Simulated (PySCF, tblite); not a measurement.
# C₆H₈BrFO: geometry, infrared bands and NMR shifts

Aim: predict the infrared bands and NMR shifts of C₆H₈BrFO (`F[C@H](Br)COC1=CCC1`).

Programs: tblite 0.8.0 and PySCF 2.14.0, with density-fitted response routines of our own. Each step states its level of theory. These are calculated values for one molecule in the gas phase, unless marked as measured. Atoms are numbered from 0 throughout.

## 1. The molecule as given

17 atoms, charge 0, multiplicity 1; geometry from: force field or distance geometry start.

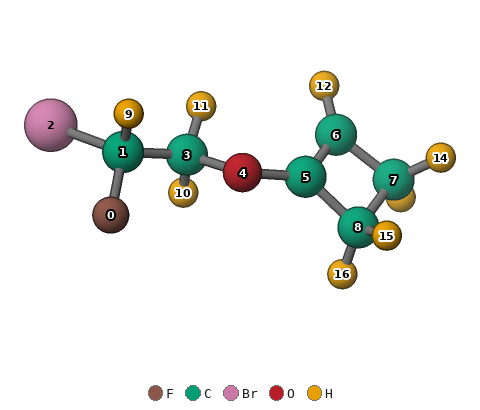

The starting geometry (fluorine brown, carbon teal, bromine pink, oxygen red, hydrogen amber), atoms numbered.

## 2. Geometry optimisation with GFN2-xTB

The job: settings as JSON, then the geometry in Å.

```
{"job": {"kind": "relax", "xc": "GFN2-xTB", "basis": "xTB"}, "charge": 0, "multiplicity": 1}
F      2.931200    -1.438200    -1.111300
C      2.832600    -0.088200    -0.760900
Br     4.335600     0.480000     0.329300
C      1.584600     0.135700     0.046400
O      0.436500    -0.233300    -0.722300
C     -0.804900    -0.069500    -0.086400
C     -1.300900     0.950400     0.562600
C     -2.529600     0.227800     0.852500
C     -1.953800    -0.933100     0.108100
H      2.792200     0.531900    -1.665200
H      1.589100    -0.467400     0.979900
H      1.415600     1.189400     0.346400
H     -0.954200     1.947000     0.819300
H     -2.687700     0.081700     1.934600
H     -3.419400     0.680300     0.330300
H     -2.546200    -1.193300    -0.792800
H     -1.727800    -1.789100     0.767900
```

Command:

```bash
> OMP_NUM_THREADS=1 python probes_run.py task.json out
```

The driver reads the jobs from task.json and runs them one after another.

The log of the run:

```text
step      E/eV     max force
  0    -809.03119    3.842
  1    -809.29104    2.326
  2    -809.37876    0.816
  3    -809.42685    0.658
  4    -809.46446    0.351
  5    -809.47541    0.285
  6    -809.48169    0.208
  7    -809.48568    0.145
  8    -809.48855    0.134
  9    -809.49076    0.129
 10    -809.49272    0.112
 11    -809.49454    0.104
 12    -809.49630    0.096
 13    -809.49804    0.105
 14    -809.49978    0.096
 15    -809.50159    0.124
 16    -809.50366    0.135
 17    -809.50635    0.143
 18    -809.50979    0.171
 19    -809.51333    0.166
 20    -809.51626    0.145
 21    -809.51886    0.126
 22    -809.52185    0.148
 23    -809.52626    0.216
 24    -809.53244    0.241
 25    -809.53949    0.247
 26    -809.54599    0.207
 27    -809.55156    0.176
 28    -809.55706    0.216
 29    -809.56222    0.226
 30    -809.56590    0.199
 31    -809.56936    0.211
 32    -809.57274    0.181
 33    -809.57924    0.139
 34    -809.58455    0.186
 35    -809.59419    0.200
 36    -809.60116    0.174
 37    -809.60600    0.175
 38    -809.60944    0.166
 39    -809.61265    0.137
 40    -809.61515    0.104
 41    -809.61682    0.089
 42    -809.61863    0.089
 43    -809.62062    0.103
 44    -809.62261    0.092
 45    -809.62434    0.094
 46    -809.62584    0.095
 47    -809.62716    0.082
 48    -809.62806    0.073
 49    -809.62858    0.084
 50    -809.62927    0.055
 51    -809.63010    0.064
 52    -809.63087    0.066
 53    -809.63191    0.072
 54    -809.63298    0.075
 55    -809.63400    0.071
 56    -809.63471    0.059
 57    -809.63518    0.050
 58    -809.63560    0.048
 59    -809.63611    0.052
 60    -809.63674    0.066
 61    -809.63751    0.075
 62    -809.63843    0.075
 63    -809.63940    0.071
 64    -809.64031    0.085
 65    -809.64107    0.083
 66    -809.64166    0.062
 67    -809.64208    0.062
 68    -809.64249    0.053
 69    -809.64288    0.048
 70    -809.64324    0.040
 71    -809.64352    0.034
 72    -809.64370    0.030
 73    -809.64382    0.028
 74    -809.64390    0.018
 75    -809.64397    0.022
 76    -809.64403    0.024
 77    -809.64411    0.025
 78    -809.64423    0.025
 79    -809.64440    0.035
 80    -809.64463    0.035
 81    -809.64485    0.035
 82    -809.64503    0.034
 83    -809.64522    0.035
 84    -809.64550    0.036
 85    -809.64588    0.044
 86    -809.64635    0.055
 87    -809.64679    0.051
 88    -809.64723    0.041
 89    -809.64757    0.053
 90    -809.64784    0.035
 91    -809.64798    0.027
 92    -809.64813    0.027
 93    -809.64831    0.031
 94    -809.64853    0.029
 95    -809.64869    0.027
 96    -809.64881    0.038
 97    -809.64896    0.038
 98    -809.64920    0.042
 99    -809.64952    0.040
100    -809.64970    0.027
101    -809.64985    0.026
102    -809.64998    0.026
103    -809.65013    0.028
104    -809.65030    0.041
105    -809.65049    0.030
106    -809.65072    0.052
107    -809.65096    0.048
108    -809.65126    0.045
109    -809.65144    0.043
110    -809.65174    0.037
111    -809.65204    0.046
112    -809.65232    0.035
113    -809.65259    0.038
114    -809.65296    0.042
115    -809.65339    0.044
116    -809.65375    0.042
117    -809.65396    0.043
118    -809.65414    0.040
119    -809.65431    0.032
120    -809.65458    0.027
121    -809.65474    0.029
122    -809.65494    0.036
123    -809.65510    0.033
124    -809.65531    0.030
125    -809.65557    0.038
126    -809.65589    0.048
127    -809.65619    0.044
128    -809.65641    0.031
129    -809.65655    0.030
130    -809.65665    0.027
131    -809.65675    0.027
132    -809.65689    0.028
133    -809.65699    0.028
134    -809.65708    0.019
135    -809.65715    0.018
136    -809.65718    0.011
137    -809.65720    0.008
```

Relaxation path: (not every step is listed)

| step | energy from step 0 (eV) | largest force (eV/Å) |
| --- | --- | --- |
| 0 | 0.0000 | 3.8416 |
| 1 | -0.2598 | 2.3260 |
| 2 | -0.3476 | 0.8162 |
| 3 | -0.3957 | 0.6582 |
| 4 | -0.4333 | 0.3513 |
| 5 | -0.4442 | 0.2852 |
| 6 | -0.4505 | 0.2078 |
| 7 | -0.4545 | 0.1446 |
| 8 | -0.4574 | 0.1345 |
| 20 | -0.4851 | 0.1453 |
| 32 | -0.5415 | 0.1808 |
| 44 | -0.5914 | 0.0917 |
| 56 | -0.6035 | 0.0593 |
| 68 | -0.6113 | 0.0532 |
| 80 | -0.6134 | 0.0348 |
| 92 | -0.6169 | 0.0266 |
| 104 | -0.6191 | 0.0411 |
| 116 | -0.6226 | 0.0422 |
| 128 | -0.6252 | 0.0313 |
| 132 | -0.6257 | 0.0279 |
| 133 | -0.6258 | 0.0278 |
| 134 | -0.6259 | 0.0188 |
| 135 | -0.6260 | 0.0184 |
| 136 | -0.6260 | 0.0112 |
| 137 | -0.6260 | 0.0075 |

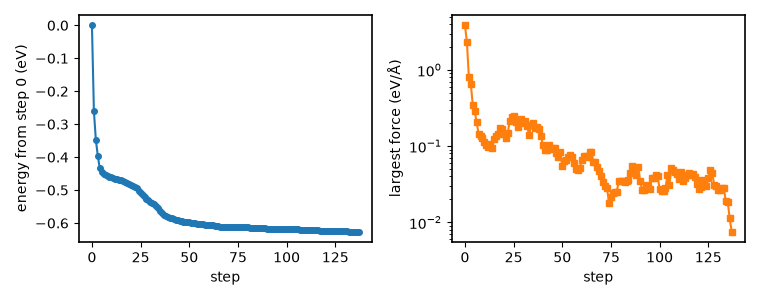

Energy and force, step by step.

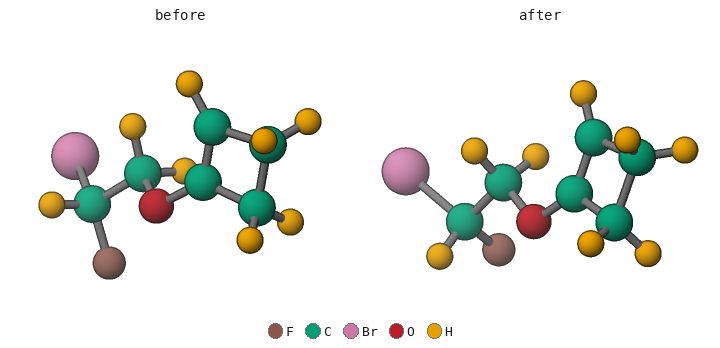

Before and after, at one scale.

Distances of close pairs at the start and the end, largest changes first:

| bond | before (Å) | after (Å) | change (Å) |
| --- | --- | --- | --- |
| C7–C8 | 1.494 | 1.552 | +0.057 |
| C6–C7 | 1.455 | 1.510 | +0.055 |
| C5–C8 | 1.450 | 1.501 | +0.050 |
| F0–C1 | 1.398 | 1.350 | -0.049 |
| O4–C5 | 1.404 | 1.357 | -0.048 |
| C7–H14 | 1.127 | 1.089 | -0.038 |
| C5–C6 | 1.307 | 1.332 | +0.026 |
| C3–O4 | 1.430 | 1.408 | -0.023 |

The next job starts from the end point, and lists it.

## 3. Infrared spectrum with GFN2-xTB

The job: settings as JSON, then the geometry in Å.

```
{"job": {"kind": "ir", "xc": "GFN2-xTB", "basis": "xTB"}, "charge": 0, "multiplicity": 1}
F      3.186965    -1.415799    -0.112919
C      2.811355    -0.254491    -0.688986
Br     4.283132     1.013455    -0.493097
C      1.561401     0.304785    -0.032028
O      0.469938    -0.459665    -0.485475
C     -0.716410    -0.152164     0.096695
C     -1.162188     0.717393     1.002574
C     -2.581860     0.213585     0.903626
C     -2.050415    -0.793325    -0.150695
H      2.667515    -0.435962    -1.759019
H      1.658134     0.237569     1.060715
H      1.434127     1.360149    -0.311374
H     -0.724030     1.493380     1.600469
H     -2.975488    -0.245759     1.808697
H     -3.303646     0.932751     0.520221
H     -2.446390    -0.663122    -1.155336
H     -2.119137    -1.840751     0.134409
```

The log of the run:

```text
mode    cm-1     km/mol
  1      29.5      0.19
  2      43.3      0.68
  3      80.0      1.34
  4     129.2      9.44
  5     206.5      2.13
  6     227.3      2.85
  7     249.0      0.90
  8     288.4     19.94
  9     418.8      9.87
 10     453.3      1.27
 11     482.3      7.49
 12     647.1      6.87
 13     718.1     26.47
 14     761.8     20.54
 15     836.2      0.25
 16     908.4     38.57
 17     962.8     32.89
 18     993.8      6.07
 19    1007.4      0.11
 20    1032.6     44.64
 21    1052.8      7.10
 22    1054.3     60.45
 23    1079.6     65.59
 24    1099.2     80.54
 25    1122.9      0.22
 26    1164.6     17.75
 27    1181.3      3.53
 28    1199.9      1.91
 29    1208.3      8.98
 30    1224.5     50.42
 31    1274.5     35.07
 32    1287.3    134.25
 33    1336.1     20.63
 34    1447.8      1.41
 35    1458.4      3.05
 36    1469.4      1.12
 37    1722.4    238.79
 38    2892.0     21.58
 39    2913.6     35.27
 40    2948.1     11.24
 41    2984.9     12.61
 42    3004.0     52.02
 43    3009.5     44.47
 44    3016.0     30.85
 45    3139.1     41.20
```

Which atoms move in the most intense modes:

| cm⁻¹ | km/mol | atoms |
| --- | --- | --- |
| 1033 | 44.6 | C8 19 %, C6 17 %, O4 14 %, C3 11 % |
| 1054 | 60.5 | C1 29 %, C3 20 %, H10 12 % |
| 1080 | 65.6 | C3 35 %, O4 32 % |
| 1099 | 80.5 | C1 39 %, C3 20 %, H9 18 %, F0 12 % |
| 1224 | 50.4 | C6 28 %, C7 24 %, H12 13 % |
| 1287 | 134.2 | C5 43 %, C8 18 % |
| 1722 | 238.8 | C5 58 %, C6 35 % |
| 3004 | 52.0 | H13 49 %, H14 47 % |

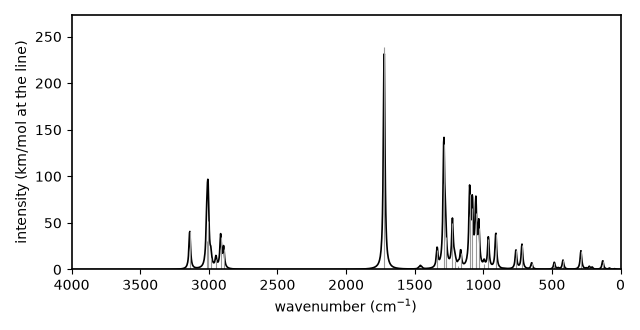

The infrared spectrum from these modes, unscaled. Lines are broadened to a width of 14 cm⁻¹ (Lorentzian).

## 4. NMR shieldings: PBE0/pcSseg-1

Same as in step 3 but for these lines:

```diff
@@ -1,2 +1,2 @@
-{"job": {"kind": "ir", "xc": "GFN2-xTB", "basis": "xTB"}, "charge": 0, "multiplicity": 1}
+{"job": {"kind": "nmr", "xc": "PBE0", "basis": "pcSseg-1"}, "charge": 0, "multiplicity": 1}
 F      3.186965    -1.415799    -0.112919
```

Level: GIAO PBE0/pcSseg-1 NMR shielding, non-relativistic, gas phase.

The log of the run:

```text
coarse grid: 68672 points
cycle   1  E = -2981.4366290289  dE =  2.068e-01  |g| = 9.648e-01  |ddm| = 3.811e+00
cycle   2  E = -2981.3557319414  dE =  8.090e-02  |g| = 1.048e+00  |ddm| = 1.169e+00
cycle   3  E = -2981.5310653189  dE = -1.753e-01  |g| = 2.312e-01  |ddm| = 8.059e-01
cycle   4  E = -2981.5390359192  dE = -7.971e-03  |g| = 5.434e-02  |ddm| = 1.447e-01
cycle   5  E = -2981.5394547990  dE = -4.189e-04  |g| = 1.537e-02  |ddm| = 4.684e-02
cycle   6  E = -2981.5395035237  dE = -4.872e-05  |g| = 6.173e-03  |ddm| = 1.619e-02
cycle   7  E = -2981.5395119065  dE = -8.383e-06  |g| = 1.408e-03  |ddm| = 6.594e-03
final grid: 146112 points
cycle   8  E = -2981.5395231689  dE =  5.948e-07  |g| = 2.214e-03  |ddm| = 3.364e-03
cycle   9  E = -2981.5395209405  dE =  2.228e-06  |g| = 3.921e-03  |ddm| = 5.335e-03
cycle  10  E = -2981.5395241738  dE = -3.233e-06  |g| = 3.130e-04  |ddm| = 3.479e-03
cycle  11  E = -2981.5395241960  dE = -2.222e-08  |g| = 4.059e-05  |ddm| = 2.473e-04
cycle  12  E = -2981.5395241963  dE = -2.424e-10  |g| = 8.345e-06  |ddm| = 2.898e-05
converged SCF energy = -2981.5395241963

GIAO shielding tensors (ppm)
atom      isotropic    diamagn.    paramagn.     s11        s22        s33       span
  0 F      326.145     469.719    -143.575    290.437    307.699    380.299     89.862
  1 C       76.852     239.032    -162.180     36.156     82.995    111.404     75.248
  2 Br    2058.958    3120.586   -1061.628   1269.761   1949.145   2957.968   1688.207
  3 C      110.214     245.219    -135.005     87.135     94.602    148.904     61.769
  4 O      190.414     399.857    -209.443     76.003    230.202    265.039    189.036
  5 C       26.247     248.898    -222.651    -71.835     52.675     97.902    169.738
  6 C       83.694     258.006    -174.312      8.592    100.965    141.524    132.932
  7 C      165.802     255.120     -89.318    147.945    165.505    183.957     36.013
  8 C      152.341     249.502     -97.161    138.437    152.248    166.338     27.901
  9 H       24.825      27.069      -2.244     21.192     24.470     28.815      7.623
 10 H       27.335      30.081      -2.745     23.469     27.687     30.851      7.382
 11 H       27.653      30.459      -2.806     21.980     28.644     32.334     10.355
 12 H       27.044      33.849      -6.805     23.795     26.257     31.081      7.286
 13 H       29.518      29.306       0.212     25.692     26.978     35.884     10.192
 14 H       29.536      29.374       0.163     25.712     26.965     35.933     10.221
 15 H       28.927      29.366      -0.439     25.634     26.901     34.246      8.612
 16 H       28.889      29.304      -0.415     25.665     26.880     34.122      8.456
```

It took 92 s on 1 thread of Arm Neoverse V1, shared host; peak memory 1 GiB.

The references, computed at this level on geometries of the same kind, shield at (ppm): 1H TMS 31.72, 13C TMS 186.9, 19F CFCl3 170.9, 17O H2O 336.1, 79Br HBr 2622. Their shielding less the atom's gives the shift. The references are single molecules in the gas phase, so shifts against H2O, NH3, PH3, H3PO4 or CFCl3 are not on the usual liquid scales and can be off by tens of ppm.

| atoms | environment | σ (ppm) | δ (ppm) | δ scaled to CDCl3 |
| --- | --- | --- | --- | --- |
| C5 | alkene carbon bearing oxygen | 26.2 | 160.7 | 154.9 |
| C1 | sp3 CH bonded to Br and F | 76.9 | 110.1 | 90.7 |
| C6 | β carbon of an enol-ether or enamine type C=C | 83.7 | 103.2 | 98.8 |
| C3 | sp3 CH2 bonded to O | 110.2 | 76.7 | 73.0 |
| C8 | allylic sp3 CH2 | 152.3 | 34.6 | 31.8 |
| C7 | allylic sp3 CH2 | 165.8 | 21.1 | 18.7 |
| H9 | hydrogen on an sp3 CH bonded to Br and F | 24.83 | 6.89 | 6.60 |
| H12 | hydrogen on a β carbon of an enol-ether or enamine type C=C | 27.04 | 4.67 | 4.51 |
| H10 | hydrogen on an sp3 CH2 bonded to O | 27.34 | 4.38 | 4.24 |
| H11 | hydrogen on an sp3 CH2 bonded to O | 27.65 | 4.06 | 3.94 |
| H16 | hydrogen on an allylic sp3 CH2 | 28.89 | 2.83 | 2.77 |
| H15 | hydrogen on an allylic sp3 CH2 | 28.93 | 2.79 | 2.74 |
| H13 | hydrogen on an allylic sp3 CH2 | 29.52 | 2.20 | 2.18 |
| H14 | hydrogen on an allylic sp3 CH2 | 29.54 | 2.18 | 2.16 |
| F0 | fluorine on an sp3 carbon | 326.1 | -155.2 | – |
| Br2 | bromine bonded to C | 2059 | 563 | – |
| O4 | ether oxygen | 190.4 | 145.7 | – |

The scaled column applies a straight-line fit of computed shieldings to shifts measured in CDCl3, with any fitted terms for Cl, Br or S neighbours, and one for carbons that bear F (root-mean-square error 0.16 ppm for H, 1.9 ppm for C).

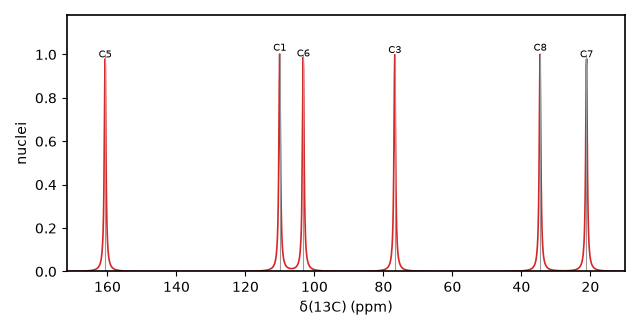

13C lines at the computed shifts, without couplings. Lines are broadened to a width of 0.56 ppm (Lorentzian).

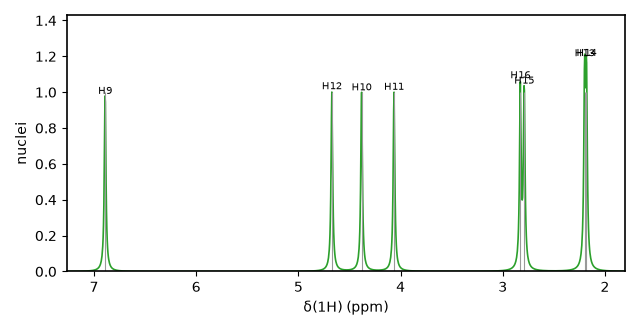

1H lines at the computed shifts, without couplings. Lines are broadened to a width of 0.02 ppm (Lorentzian).

Charges from the same density, by scheme (e):

| atoms | Mulliken | IAO | Hirshfeld | ESP fit |
| --- | --- | --- | --- | --- |
| F0 | -0.27 | -0.28 | -0.09 | -0.08 |
| C1 | 0.19 | 0.15 | 0.08 | -0.25 |
| Br2 | -0.15 | -0.06 | -0.05 | -0.06 |
| C3 | 0.10 | -0.07 | -0.01 | 0.19 |
| O4 | -0.48 | -0.33 | -0.11 | -0.30 |
| C5 | 0.12 | 0.19 | 0.07 | 0.34 |
| C6 | -0.23 | -0.27 | -0.10 | -0.38 |
| C7 | -0.16 | -0.25 | -0.07 | 0.06 |
| C8 | -0.15 | -0.27 | -0.07 | -0.41 |

Hirshfeld charges:

F0 -0.09; C1 0.08; Br2 -0.05; C3 -0.01; O4 -0.11; C5 0.07; C6 -0.10; C7 -0.07; C8 -0.07; H9 0.05; H10 0.04; H11 0.04; H12 0.04; H13 0.04; H14 0.04; H15 0.04; H16 0.05

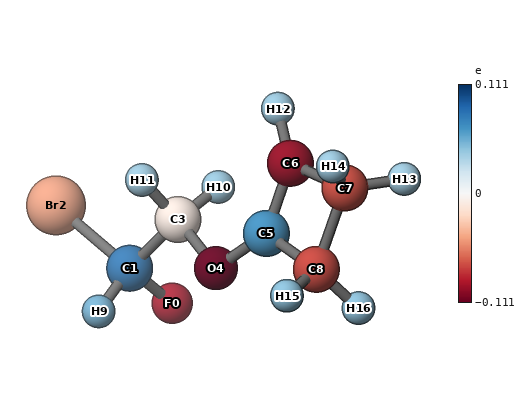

Hirshfeld charges, as colours on the atoms.

Mayer bond orders: F0–C1 0.95, C1–Br2 1.01, C1–C3 0.95, C3–O4 0.89, O4–C5 1.03, C5–C6 1.71, C6–C7 1.03, C7–C8 1.05, C8–C5 1.09.

Ring of atoms C5, C6, C7, C8: NICS(0) -6.0, NICS(1) -2.7, NICS(1)zz -1.4 ppm (means of both faces).

Orbitals, density, ELF and potential are computed afterwards from the orbital file.

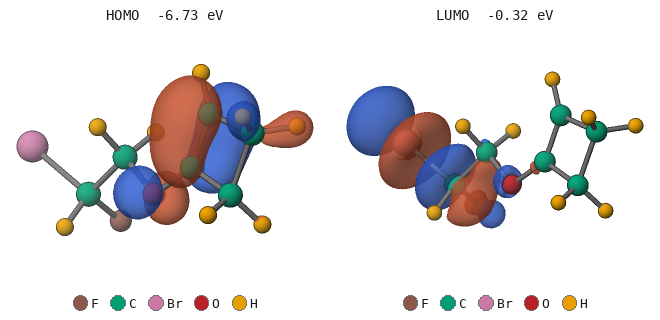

PBE0/pcSseg-1 orbitals near the gap, drawn at the value that encloses 70 % of each; the two colours are the two signs.

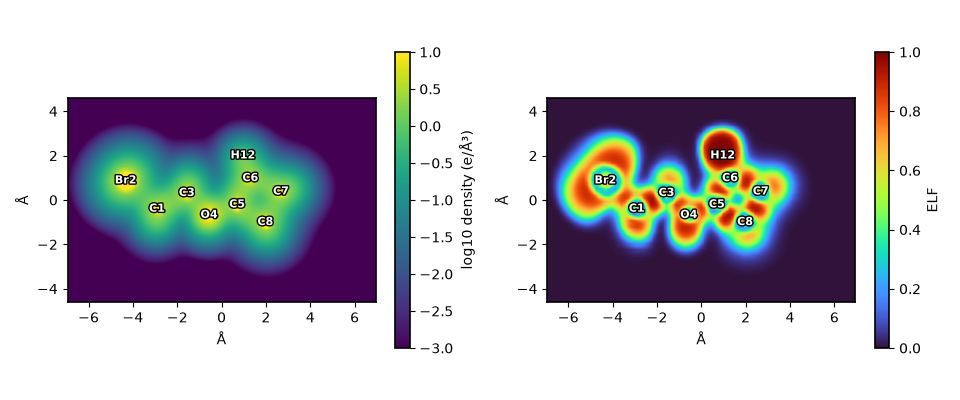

Density (left) and ELF (right) in a plane through or near 9 of the atoms.

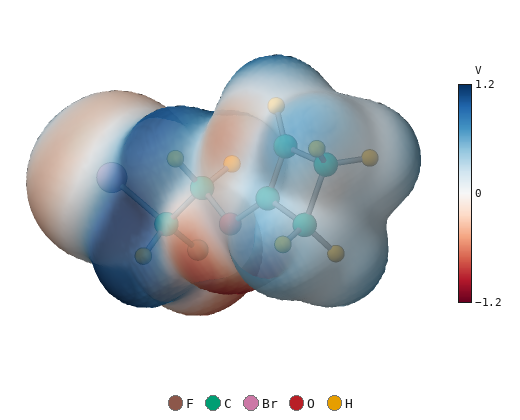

The potential that a unit positive charge feels on the 0.002 e/bohr³ surface, from -0.83 V near O4 to 1.20 V near H9.

## 5. Summary of results

```
                                 quantity                                               value
strongest single infrared mode (GFN2-xTB)                               1722 cm⁻¹, 239 km/mol
             zero-point energy (GFN2-xTB)                                       79.7 kcal/mol
   13C shifts against TMS (PBE0/pcSseg-1)           160.7, 110.1, 103.2, 76.7, 34.6, 21.1 ppm
    1H shifts against TMS (PBE0/pcSseg-1)  6.89, 4.67, 4.38, 4.06, 2.83, 2.79, 2.20, 2.18 ppm
 19F shifts against CFCl3 (PBE0/pcSseg-1)                                          -155.2 ppm
  79Br shifts against HBr (PBE0/pcSseg-1)                                             563 ppm
   17O shifts against H2O (PBE0/pcSseg-1)                                           145.7 ppm
    surface potential, least and greatest                                  -0.83 V and 1.20 V
```

**Reading.** Over 137 steps the energy fell by 0.626 eV; of the close pairs, C7–C8 changed most, 1.494 to 1.552 Å. All 45 modes are real, so the xTB geometry is a minimum. The strongest single mode, at 1722 cm⁻¹, moves mainly C5 and C6. Unscaled tight-binding wavenumbers are off by several per cent, some by more. Its intensities can rank the bands wrongly. C1 stands next to heavy halogen, whose spin-orbit shielding this run leaves out, so the computed shift lies too far downfield, most of all for carbon beside Br or I. The most deshielded carbon is C5 (alkene carbon bearing oxygen), at 160.7 ppm: an sp2 carbon further deshielded by the attached heteroatom. The most deshielded hydrogen is H9 (hydrogen on an sp3 CH bonded to Br and F), at 6.89 ppm: its carbon carries Br and F, hence the downfield position. At PBE0/pcSseg-1: Shielding is most anisotropic at Br2 (span 1688 ppm, paramagnetic term -1062 ppm). By nearest atom (PBE0/pcSseg-1), the HOMO sits on C6 37 %; C5 22 % and the LUMO on Br2 47 %; C1 33 %. Spin-orbit coupling is left out, which matters for shieldings and couplings at and beside the heavy atoms.
